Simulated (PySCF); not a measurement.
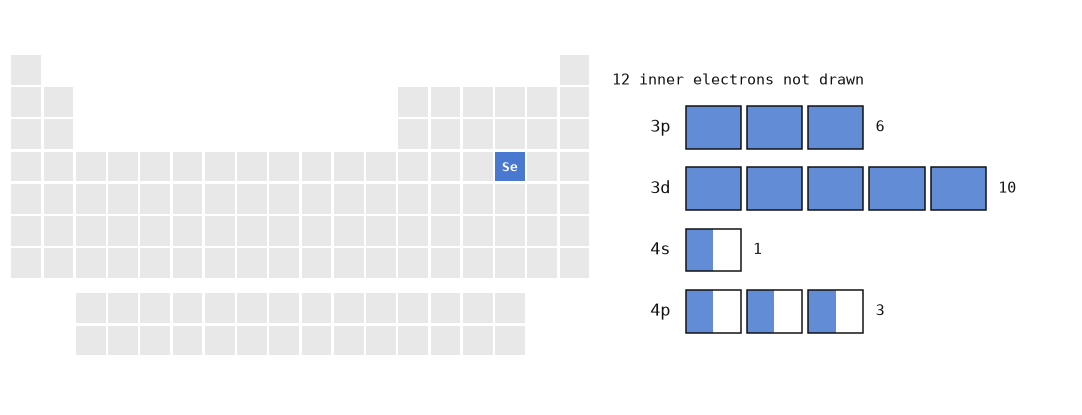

*Left, the place of selenium in the periodic table; right, the outer shells of the nominal configuration: a box for each of the 2l + 1 orbitals, shaded by the share of the shell that is filled, with the electron count at the right.*

Atomic calculation, with input and output: Se²⁺

System: Se²⁺, configuration 1s2 2s2 2p6 3s2 3p6 3d10 4s1 4p3, multiplicity 3.
Method: unrestricted HF, x2c-TZVPPall, spin-free X2C-1e, Gaussian nucleus (PySCF).

### Input file
```python
from pyscf import gto, scf, dft, mp, cc
import basis_set_exchange as bse
mol = gto.M(atom="Se 0 0 0", charge=2, spin=2, symmetry="D2h",
            basis=gto.basis.parse(bse.get_basis("x2c-TZVPPall", elements=["Se"], fmt="nwchem")),
            nucmod="G")
mf = scf.UHF(mol).sfx2c1e()
mf.irrep_nelec = {'Ag': (5, 6), 'B1g': (1, 1), 'B2g': (1, 1), 'B3g': (1, 1), 'B1u': (3, 2), 'B2u': (3, 2), 'B3u': (3, 2)}
mf.kernel()
```

The script is an equivalent of what the driver set up; the driver started from orbitals of its own, so the log can be shorter than this script's would be, and it computed the properties (radii, ⟨L²⟩, response) afterwards. It held the occupations shell by shell, which the script's counts by irreducible representation don't always enforce.

Hardware: 1 CPU thread, shared host.

### Output (extracts)
```
damping factor = 0
level_shift factor = 0
DIIS = <class 'pyscf.scf.diis.CDIIS'>
diis_start_cycle = 1
diis_space = 10
diis_damp = 0
SCF conv_tol = 1e-09
SCF conv_tol_grad = None
number electrons alpha = 17  beta = 15
cycle= 1 E= -2426.42514285872  delta_E= -9.09e-13  |g|= 1.35e-06  |ddm|= 1.51e-06
converged SCF energy = -2426.42514285872  <S^2> = 3.0002505  2S+1 = 3.6056902
```

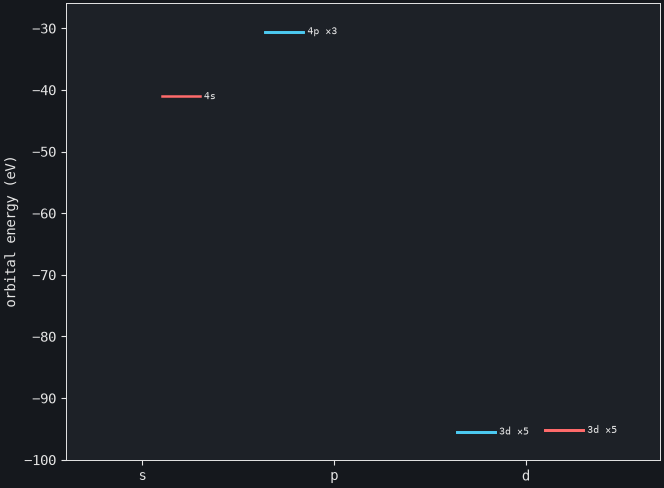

*Orbital energies of the mean field, from the top down to −95.5 eV, by angular momentum, α spin at the left of each column and β at the right; ×n counts the orbitals under one label. Empty levels that the record names by l alone aren't drawn.*

The highest filled orbital is 4p α at −30.5 eV, the lowest empty one s α at −35.6 eV.

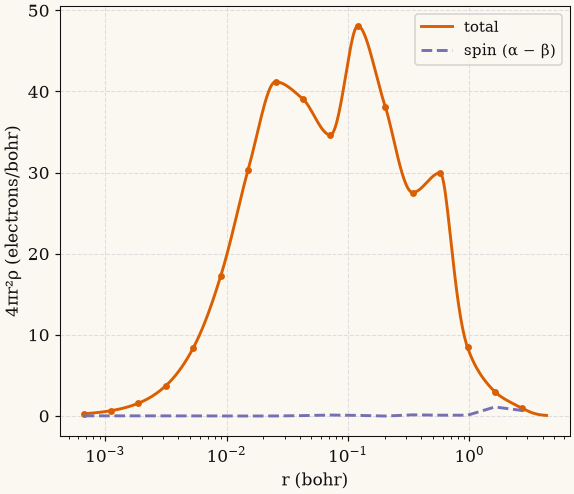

*Spherically averaged radial density 4πr²ρ of the mean field and its spin part; markers are the stored points, which are sparse, and the line is a monotone interpolation between them.*

The largest stored value is 48.1 electrons/bohr at r = 0.12 bohr. Root-mean-square radii of the shells: 2s 0.212, 3s 0.612, 3p 0.635, 3d 0.692, 4s 1.82, 4p 2.15 bohr.

### Results in brief

```tsv
quantity	value
outcome	converged
total energy	−2426.4251 hartree
⟨S²⟩	3.000
SCF iterations	1
CPU time	1.9 s (integrals apart)
```

### Remarks

The driver held the occupations shell by shell, and empty s levels lie below the filled 4p. This is not the ground configuration of the species. ⟨S²⟩ is 3.00 where a pure state of this multiplicity has 2.00, so the determinant is spin-contaminated.
